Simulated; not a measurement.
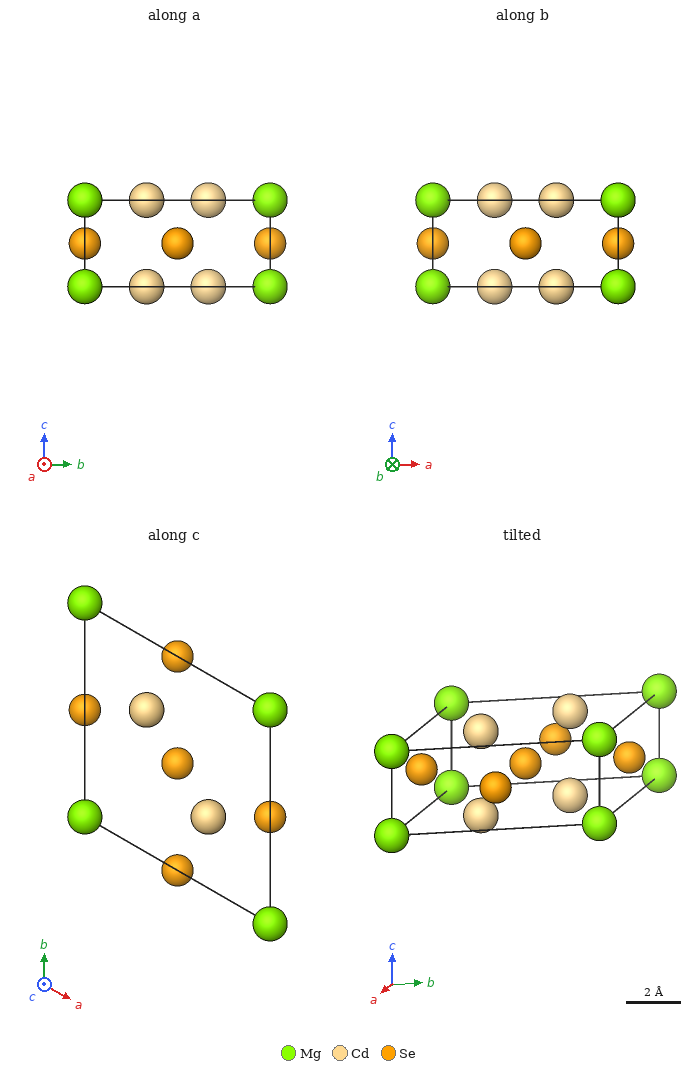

The image is a spheres-only drawing of a crystal, viewed along the a axis, along the b axis, along the c axis and slightly off an axis. The box is the conventional unit cell; atoms on or close to its faces, edges and corners are drawn wherever they repeat.

Lattice parameters: a = 7.9866 Å, b = 7.9866 Å, c = 3.2307 Å, α = 90.000°, β = 90.000°, γ = 120.000°.

### Transcribe the picture into a CIF in P1 with every atom of the cell.

```cif
data_structure
_symmetry_space_group_name_H-M 'P 1'
_symmetry_Int_Tables_number 1
_cell_length_a 7.9866
_cell_length_b 7.9866
_cell_length_c 3.2307
_cell_angle_alpha 90.000
_cell_angle_beta 90.000
_cell_angle_gamma 120.000
_cell_volume 178.47
loop_
_atom_site_label
_atom_site_type_symbol
_atom_site_fract_x
_atom_site_fract_y
_atom_site_fract_z
_atom_site_occupancy
Mg1 Mg 0.0000 0.0000 0.0000 1
Cd1 Cd 0.6667 0.3333 0.0000 1
Cd2 Cd 0.3333 0.6667 0.0000 1
Se1 Se 0.5000 0.0000 0.5000 1
Se2 Se 0.0000 0.5000 0.5000 1
Se3 Se 0.5000 0.5000 0.5000 1
```

Provenance: a structure type filled with these elements by a generator (whether the compound takes this form wasn't checked). Earlier steps of the study, as a rule a relaxation of our own, may have changed the cell and positions, so they can lie some per cent off the listed ones. It was set up as input for a calculation with the program.

Run time: the PBE single point behind this (6 atoms in its input) was stopped at its time limit after 3 min of wall time on one thread of Intel Xeon at 2.5 GHz (Skylake/Cascade Lake), with a peak memory of 1.1 GiB. The command was `dft run input.yaml --threads 1 --pin off --max-ram 2560MiB --backend cpu --events-out ev --progress --plain --runs-dir out`. The host was shared, and the program was a development build.
